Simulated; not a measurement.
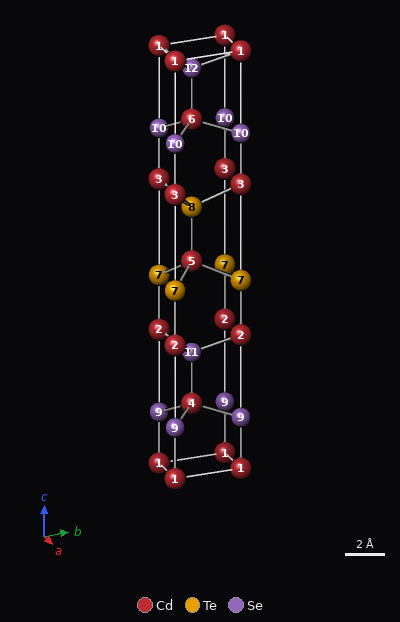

Fig. 1: The structure (ball-and-stick view of the cell of the calculation, seen slightly off an axis; atoms are numbered from 1 in the order of the input). An atom can appear more than once, as a periodic image.

**Band-structure calculation of Cd3TeSe2 (part 1 of 2)**

- system: Cd3TeSe2 (P3m1, 12 atoms in the cell)
- method: DFT PBE, scalar-relativistic, plane waves, PAW, no spin polarisation

The structure was made by a generator, so it may or may not be a known phase. Figures and captions count atoms from 1; the log counts them from 0 in places.

Output:
```
scf.n_extra_bands = 30 over 108 filled bands (N_el = 216.0): the run solves 138 bands
Engine: dft, x86_64-unknown-linux-gnu
Pseudopotentials: kind: paw
Pseudopotential: Cd, paw, valence charge 20, recommended cutoff 420 eV (normal), Cd.paw
Pseudopotential: Te, paw, valence charge 16, recommended cutoff 420 eV (normal), Te.paw
Pseudopotential: Se, paw, valence charge 16, recommended cutoff 420 eV (normal), Se.paw
Functional definition: PBE
  parameter kappa = 0.804
  parameter beta = 0.06672455060314922
  exchange = pbe_x(kappa = kappa, mu = beta*pi^2/3)
  correlation = pbe_c(beta = beta)
Crystal: 12 atoms, lattice volume = 382.129 Å³
Basis set: ecut = 420 eV, 7459 PW (Γ), exchange–correlation on 60×60×300 points (8 copies of the dense FFT grid, shifted against one another)
Bands: 138, of which v1, the nominal top of the filled ones, is band 108 counted from 1 (107 counted from 0)
Symmetry: 6 space group operations
Space group: P3m1 (ITA 156), of the structure as read, at distance tolerance 7.3e-5 Å
k-points: 38 of 288 (time reversal used)
Non-local potential: Cd, projectors of the file, l = 0: 3, l = 1: 2, l = 2: 2, l = 3: 1
Non-local potential: Te, projectors of the file, l = 0: 2, l = 1: 2, l = 2: 2, l = 3: 2
Non-local potential: Se, projectors of the file, l = 0: 2, l = 1: 2, l = 2: 3, l = 3: 1
PAW form: soft (Blöchl's): semilocal exchange-correlation on the pseudo side does not see the compensation charge
PAW one-centre angular grid: Cd, 590 points (default); XC on 64 Gauss nodes
PAW one-centre angular grid: Te, 590 points (default); XC on 64 Gauss nodes
PAW one-centre angular grid: Se, 590 points (default); XC on 64 Gauss nodes
Initial density: superposition of atomic densities (neutral atoms: chi_scale 0, normalization atom), corrected by the library's trained network
Initial wavefunctions: pseudopotential atomic-orbital guess
Functional: x = pbe(κ = 0.804, μ = 0.2195149727645171), c = pbe(β = 0.06672455060314922)
SCF iter   1: F=—  HF=-85369.674188 eV  |F-HF|=—  |Δ(HF+E_count)|=         —  Δρ=1.25e-3  dr2=3.30e-2  ethr=1.77e-3  ⟨swp⟩=6.1  Hψ=19658  notcnv=0  defer=319
preconditioner: auto → Resta (q_TF=auto, 2.481 Å⁻¹)  ε∞=3.6  [insulator: Δε(μ)=0.120 eV  Ē_g=12.354 eV  σ=0.100 eV  W_gap=0.53  n_scr=94 (ndim 8)  ℏωp=19.7 eV  f_vac=0.211  D(μ)=0.12/eV (n_scr^D=0)  ε∞_Penn≈3.6]
SCF iter   2: F=—  HF=-85369.671378 eV  |F-HF|=—  |Δ(HF+E_count)|=   2.81e-3  Δρ=7.19e-4  dr2=3.89e-3  ethr=1.53e-5  ⟨swp⟩=2.0  Hψ=7929  notcnv=0  defer=380
SCF iter   3: F=—  HF=-85369.671059 eV  |F-HF|=—  |Δ(HF+E_count)|=   3.19e-4  Δρ=2.99e-4  dr2=7.41e-4  ethr=1.80e-6  ⟨swp⟩=2.0  Hψ=6310  notcnv=0  defer=380
SCF iter   4: F=—  HF=-85369.671312 eV  |F-HF|=—  |Δ(HF+E_count)|=   2.53e-4  Δρ=1.00e-4  dr2=6.62e-5  ethr=3.43e-7  ⟨swp⟩=2.0  Hψ=6338  notcnv=0  defer=380
SCF iter   5: F=—  HF=-85369.671711 eV  |F-HF|=—  |Δ(HF+E_count)|=   3.99e-4  Δρ=3.44e-5  dr2=8.69e-6  ethr=3.07e-8  ⟨swp⟩=2.0  Hψ=7533  notcnv=0  defer=380
SCF iter   6: F=—  HF=-85369.671720 eV  |F-HF|=—  |Δ(HF+E_count)|=   9.33e-6  Δρ=1.45e-5  dr2=1.13e-6  ethr=4.03e-9  ⟨swp⟩=2.0  Hψ=7533  notcnv=0  defer=380
SCF iter   7: F=—  HF=-85369.671722 eV  |F-HF|=—  |Δ(HF+E_count)|=   1.56e-6  Δρ=5.07e-6  dr2=1.77e-7  ethr=5.21e-10  ⟨swp⟩=2.0  Hψ=7533  notcnv=0  defer=380
SCF iter   8: F=-85369.671722 eV  HF=-85369.671722 eV  |F-HF|=2.44e-8  |Δ(HF+E_count)|=   3.05e-7  Δρ=1.76e-6  dr2=2.89e-8  ethr=4.63e-11  ⟨swp⟩=17.0  Hψ=43100  notcnv=0
SCF 1 converged in 8 iterations: F = -85369.671722 eV  dr2 = 2.89e-8
  greatest PAW one-centre occupation: 1.000 electrons in one spin orbital (limit 2), on the Cd atom at site 4 (counted from 0), in its partial waves of l = 0
NSCF: frozen V_eff on 93 k-points
NSCF: frozen V_eff on 73 k-points
SCF converged after 8 iterations
Free energy (F): -85369.671722 eV
Harris-Foulkes:  -85369.671722 eV  (|F-HF|=2.44e-8)
Internal energy: -85369.670902 eV  (E = F + TS)
E sigma→0 (E₀):  -85369.671312 eV
Entropy (-TS):   -0.000820 eV (-0.068 meV/atom)
Fermi energy:    7.166849 eV
--- Per-component energies (eV) ---
  E_band       = -5284.194479
  E_kinetic    = 3859.964895
  E_local      = -37892.925780  (includes V_loc(G=0)·N_el)
  E_nonlocal   = -2801.635417
  E_hartree    = 18303.094178
  E_xc         = -1722.811570
  E_vxc        = -1926.563487  (∫ρ·V_xc dr)
  E_paw        = -41472.088808  (= ΣΔE_a)
  E_vpaw       = -3129.225155  (= ΣTr[D̂ρ^β])
  E_aug_tail   = -0.002722  (compensation charges beyond the density's cutoff)
  E_ewald      = -23643.265679
  E_smearing   = -0.000820  (= −TS)
  E_closure    = 0.000000  (closes the sum)
  Σ components = -85369.671722   (vs F -85369.671722, Δ=0.00e0)
--- Forces (eV/Å), atoms counted from 1 ---
  atom   1  Cd     0.00000000     0.00000000    -0.00079028
  atom   2  Cd     0.00000000     0.00000000    -0.00663508
  atom   3  Cd     0.00000000     0.00000000     0.00654465
  atom   4  Cd     0.00000000    -0.00000000    -0.00386209
  atom   5  Cd     0.00000000    -0.00000000     0.00269292
  atom   6  Cd    -0.00000000    -0.00000000     0.00190029
  atom   7  Te     0.00000000     0.00000000     0.00204879
  atom   8  Te     0.00000000    -0.00000000    -0.00396498
  atom   9  Se     0.00000000     0.00000000     0.00225477
  atom  10  Se     0.00000000     0.00000000    -0.00365811
  atom  11  Se     0.00000000    -0.00000000     0.00444824
  atom  12  Se    -0.00000000    -0.00000000    -0.00104297
  max |Σ_I F_I| component: 6.39e-5 eV/Å
--- Stress (GPa, compression-positive) ---
        0.000278       0.000000       0.000000
        0.000000       0.000278       0.000000
        0.000000       0.000000       0.008701
  P = ⅓ Tr σ = 0.0031 GPa (0.031 kbar)
--- Band table (eV; the first three rows and the last of 38) ---
  k-point 0: bands = ["-95.0591", "-95.0491", "-95.0251", "-95.0133", "-95.0000", "-94.9977", "-56.1275", "-56.1275", "-56.1268", "-56.1266", "-56.1103", "-56.1103", "-56.0934", "-56.0934", "-56.0929", "-56.0770", "-56.0754", "-56.0754", "-56.0683", "-56.0683", "-56.0680", "-56.0671", "-56.0671", "-56.0516", "-40.0755", "-40.0755", "-40.0697", "-40.0690", "-40.0690", "-40.0316", "-40.0316", "-40.0249", "-40.0246", "-40.0246", "-40.0043", "-40.0043", "-40.0040", "-40.0040", "-39.9973", "-39.9970", "-39.9970", "-39.9957", "-39.9957", "-39.9955", "-28.9344", "-28.9250", "-28.9250", "-28.9045", "-28.9045", "-28.8954", "-28.8872", "-28.8872", "-28.8687", "-28.8687", "-5.6703", "-5.5851", "-5.4834", "-5.3879", "-3.9344", "-3.7517", "-1.2190", "-1.2190", "-1.1992", "-1.1911", "-1.1911", "-1.1805", "-1.1805", "-1.1455", "-1.1455", "-1.1350", "-1.1321", "-1.1321", "-1.1095", "-1.1094", "-1.1094", "-0.9624", "-0.9624", "-0.9456", "-0.9456", "-0.9206", "-0.9206", "-0.9110", "-0.9110", "-0.8939", "-0.8939", "-0.8893", "-0.8870", "-0.8870", "-0.8633", "-0.6555", "2.6088", "3.3504", "3.3688", "4.9591", "4.9878", "5.7726", "5.7726", "5.9282", "5.9282", "6.1322", "6.1322", "6.3474", "6.3474", "6.5810", "6.7550", "6.7550", "7.0833", "7.0833", "7.1330", "8.3010", "8.4274", "8.4581", "9.0527", "9.3599", "11.5224", "12.0418", "12.0418", "12.1181", "12.2710", "12.2710", "12.2880", "12.2880", "12.6229", "12.7396", "12.7396", "12.8169", "12.8169", "12.8531", "13.0978", "13.2210", "13.2210", "14.1762", "14.9431", "15.3965", "15.3965", "15.4368", "15.5953", "16.1312"]
  k-point 1: bands = ["-95.0591", "-95.0491", "-95.0251", "-95.0133", "-95.0000", "-94.9977", "-56.1275", "-56.1275", "-56.1268", "-56.1266", "-56.1103", "-56.1103", "-56.0934", "-56.0934", "-56.0929", "-56.0770", "-56.0754", "-56.0754", "-56.0683", "-56.0683", "-56.0680", "-56.0671", "-56.0671", "-56.0516", "-40.0755", "-40.0755", "-40.0697", "-40.0690", "-40.0690", "-40.0316", "-40.0316", "-40.0249", "-40.0246", "-40.0246", "-40.0043", "-40.0043", "-40.0040", "-40.0040", "-39.9973", "-39.9970", "-39.9970", "-39.9957", "-39.9957", "-39.9955", "-28.9344", "-28.9250", "-28.9250", "-28.9045", "-28.9045", "-28.8954", "-28.8872", "-28.8872", "-28.8687", "-28.8687", "-5.6702", "-5.5853", "-5.4832", "-5.3880", "-3.9344", "-3.7517", "-1.2190", "-1.2190", "-1.1925", "-1.1913", "-1.1913", "-1.1803", "-1.1803", "-1.1673", "-1.1461", "-1.1461", "-1.1315", "-1.1315", "-1.1095", "-1.1095", "-1.0236", "-1.0196", "-0.9623", "-0.9623", "-0.9459", "-0.9459", "-0.9200", "-0.9200", "-0.9116", "-0.9116", "-0.8937", "-0.8937", "-0.8871", "-0.8871", "-0.7324", "-0.7173", "2.7880", "2.8425", "4.1094", "4.1133", "5.7742", "5.7742", "5.8629", "5.8935", "5.9226", "5.9226", "6.1414", "6.1414", "6.3406", "6.3406", "6.7571", "6.7571", "7.0828", "7.0828", "7.6866", "7.8872", "8.4160", "8.5155", "9.0973", "9.3723", "11.6158", "12.0450", "12.0450", "12.1977", "12.1977", "12.2062", "12.3963", "12.4765", "12.4765", "12.5024", "12.5024", "12.5730", "12.9996", "12.9996", "13.1555", "13.1555", "13.6591", "13.9073", "14.9636", "15.3431", "15.4818", "15.4818", "15.7841", "15.7841"]
```

Cost: the PBE single point behind this (12 atoms in its input) took 2.1 min (wall time) on 4 threads of Intel Xeon 6975P-C (Granite Rapids), with a peak memory of 3.6 GiB. Launch command: `dft run input.yaml --threads 4 --pin off --max-ram 8192MiB --backend cpu --events-out ev --progress --plain --runs-dir out`. The host was shared, and the program was a development build.
